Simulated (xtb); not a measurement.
# GeSiH5OF (SMILES [F][GeH2][O][SiH3]) at GFN1-xTB

Aim: the vertical ionisation energy of GeSiH5OF at GFN1-xTB, from 2 runs. 

Program for the calculation: xtb 6.7.1.

19 further runs of the same task are left out: 19 set aside as unsound or not needed.

### Step 1. The molecule

GeSiH5OF has 9 atoms, charge 0, and is taken as a singlet. As SMILES, `[F][GeH2][O][SiH3]`. Geometry: relaxed at PBE0-D4/def2-TZVP. This is one conformer, not always the lowest.

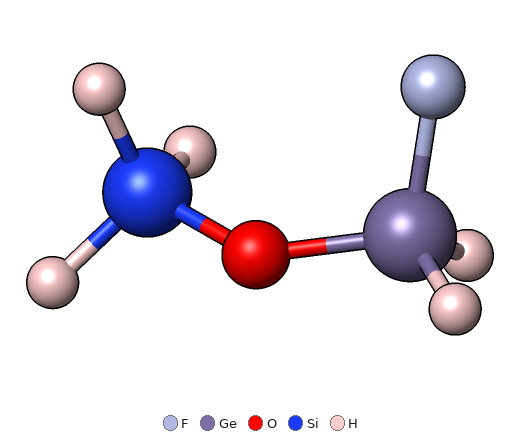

The structure, seen from a chosen angle (fluorine light blue, germanium purple, oxygen red, silicon blue, hydrogen pink).

### Step 2. Energy and gradient at GFN1-xTB

File coord:

```
$coord
     -0.606413113392      4.155696720665     -1.514426516275  f
     -1.369862467741      1.099442659307     -2.425274508345  ge
      0.685781610627     -0.907446485045     -0.779512026408  o
      1.417672538694     -1.365705070267      2.201719907801  si
     -0.773653875422      0.850754701307     -5.237942872238  h
     -4.104863087912      0.660270307944     -1.584535355499  h
      3.517536208378      0.326355701723      2.973673029711  h
     -0.811637370527     -0.868140181653      3.845403691001  h
      2.212491346712     -4.038722673550      2.488958278745  h
$end
```

Run with:

```sh
$ xtb --json --gfn 1 --grad --parallel 1 -- coord > run.log 2> xtb.err
```

The log of the run:

```text
* xtb version 6.7.1
[...]
          :  # basis functions                  38          :
[...]
          :  # electrons                        26          :
[...]
          :  Hamiltonian                  GFN1-xTB          :
[...]
          :  net charge                          0          :
          :  unpaired electrons                  0          :
[...]
   *** convergence criteria satisfied after 12 iterations ***
[...]
         ::                     SUMMARY                     ::
         :::::::::::::::::::::::::::::::::::::::::::::::::::::
         :: total energy             -16.180514391696 Eh    ::
         :: gradient norm              0.048676922179 Eh/a0 ::
         :: HOMO-LUMO gap              5.992714276986 eV    ::
         ::.................................................::
         :: SCC energy               -16.236795550200 Eh    ::
         :: -> electrostatic           0.069895679611 Eh    ::
         :: repulsion energy           0.058779002612 Eh    ::
         :: dispersion energy         -0.002497844108 Eh    ::
         :: halogen bond corr.         0.000000000000 Eh    ::
         :: add. restraining           0.000000000000 Eh    ::
         :: total charge              -0.000000000000 e     ::
         :::::::::::::::::::::::::::::::::::::::::::::::::::::
[...]
        13        2.0000           -0.4506791             -12.2636 (HOMO)
        14                         -0.2304509              -6.2709 (LUMO)
[...]
     #   Z sym  total        # sym  WBO       # sym  WBO       # sym  WBO
 ---------------------------------------------------------------------------
     1   9 f    1.180 --     2 ge   1.069
     2  32 ge   4.012 --     1 f    1.069     3 o    0.928     5 h    0.884
                             6 h    0.884     4 si   0.145
     3   8 o    2.450 --     4 si   1.399     2 ge   0.928
     4  14 si   4.286 --     3 o    1.399     9 h    0.918     7 h    0.909
                             8 h    0.901     2 ge   0.145
     5   1 h    1.004 --     2 ge   0.884
     6   1 h    1.002 --     2 ge   0.884
     7   1 h    0.992 --     4 si   0.909
     8   1 h    0.990 --     4 si   0.901
     9   1 h    0.992 --     4 si   0.918
 ---------------------------------------------------------------------------
[...]
          | TOTAL ENERGY              -16.180514391696 Eh   |
          | GRADIENT NORM               0.048676922179 Eh/α |
          | HOMO-LUMO GAP               5.992714276986 eV   |
           -------------------------------------------------
[...]
```

Standard error:

```text
normal termination of xtb
```

It took 0.03 s on 1 thread of AMD EPYC 9R45 (Zen 5), shared host.

### Step 3. The doublet cation

File start.xyz:

```xyz
9

F     -0.32090000     2.19910000    -0.80140000
Ge    -0.72490000     0.58180000    -1.28340000
O      0.36290000    -0.48020000    -0.41250000
Si     0.75020000    -0.72270000     1.16510000
H     -0.40940000     0.45020000    -2.77180000
H     -2.17220000     0.34940000    -0.83850000
H      1.86140000     0.17270000     1.57360000
H     -0.42950000    -0.45940000     2.03490000
H      1.17080000    -2.13720000     1.31710000
```

Run with:

```sh
$ xtb start.xyz --json --gfn 1 -c 1 -u 1 --grad -P 1 | tee out.txt
```

The log of the run:

```text
* xtb version 6.7.1
[...]
          :  # basis functions                  38          :
[...]
          :  # electrons                        25          :
[...]
          :  Hamiltonian                  GFN1-xTB          :
[...]
          :  net charge                          1          :
          :  unpaired electrons                  1          :
[...]
   *** convergence criteria satisfied after 18 iterations ***
[...]
         ::                     SUMMARY                     ::
         :::::::::::::::::::::::::::::::::::::::::::::::::::::
         :: total energy             -15.630012411682 Eh    ::
         :: gradient norm              0.061612323009 Eh/a0 ::
         :: HOMO-LUMO gap              6.133848856935 eV    ::
         ::.................................................::
         :: SCC energy               -15.686293570188 Eh    ::
         :: -> electrostatic           0.140996652262 Eh    ::
         :: repulsion energy           0.058779002614 Eh    ::
         :: dispersion energy         -0.002497844108 Eh    ::
         :: halogen bond corr.         0.000000000000 Eh    ::
         :: add. restraining           0.000000000000 Eh    ::
         :: total charge               1.000000000000 e     ::
         :::::::::::::::::::::::::::::::::::::::::::::::::::::
[...]
        13        1.3775           -0.6467822             -17.5998 (HOMO)
        14                         -0.4213674             -11.4660 (LUMO)
[...]
     #   Z sym  total        # sym  WBO       # sym  WBO       # sym  WBO
 ---------------------------------------------------------------------------
     1   9 F    1.254 --     2 Ge   1.120
     2  32 Ge   3.772 --     1 F    1.120     3 O    0.864     5 H    0.764
                             6 H    0.761     4 Si   0.145
     3   8 O    2.464 --     4 Si   1.469     2 Ge   0.864
     4  14 Si   3.869 --     3 O    1.469     9 H    0.739     8 H    0.732
                             7 H    0.730     2 Ge   0.145
     5   1 H    0.922 --     2 Ge   0.764
     6   1 H    0.909 --     2 Ge   0.761
     7   1 H    0.815 --     4 Si   0.730
     8   1 H    0.874 --     4 Si   0.732
     9   1 H    0.807 --     4 Si   0.739
 ---------------------------------------------------------------------------
[...]
          | TOTAL ENERGY              -15.630012411682 Eh   |
          | GRADIENT NORM               0.061612323009 Eh/α |
          | HOMO-LUMO GAP               6.133848856935 eV   |
           -------------------------------------------------
[...]
```

Standard error:

```text
normal termination of xtb
```

Run time: 0.03 s. Hardware: 1 thread of AMD EPYC 9R45 (Zen 5), shared host.

### Step 4. What came out

At GFN1-xTB:

| quantity | value |
| --- | --- |
| singlet GeSiH5OF: total energy | -16.18051 Eh |
| singlet GeSiH5OF: dipole moment | 2.15 D |
| singlet GeSiH5OF: HOMO energy | -12.26 eV |
| singlet GeSiH5OF: LUMO energy | -6.27 eV |
| singlet GeSiH5OF: HOMO–LUMO gap | 5.99 eV |
| singlet GeSiH5OF: dispersion energy | -6.56 kJ/mol |
| singlet GeSiH5OF: largest force on an atom | 1.489 eV/Å |
| doublet cation: total energy | -15.63001 Eh |
| doublet cation: HOMO energy (partly filled) | -17.60 eV |
| doublet cation: LUMO energy | -11.47 eV |
| doublet cation: dispersion energy | -6.56 kJ/mol |
| doublet cation: largest force on an atom | 2.167 eV/Å |
| vertical ionisation energy (to the doublet cation) | 14.980 eV |

What this shows: The vertical ionisation energy comes to 14.98 eV (1445 kJ/mol). The largest force (singlet GeSiH5OF) is 1.49 eV/Å: the shape isn't a stationary point for this species at this level. xTB total energies overstate such differences by several eV unless an empirical shift is taken off; none is applied here.
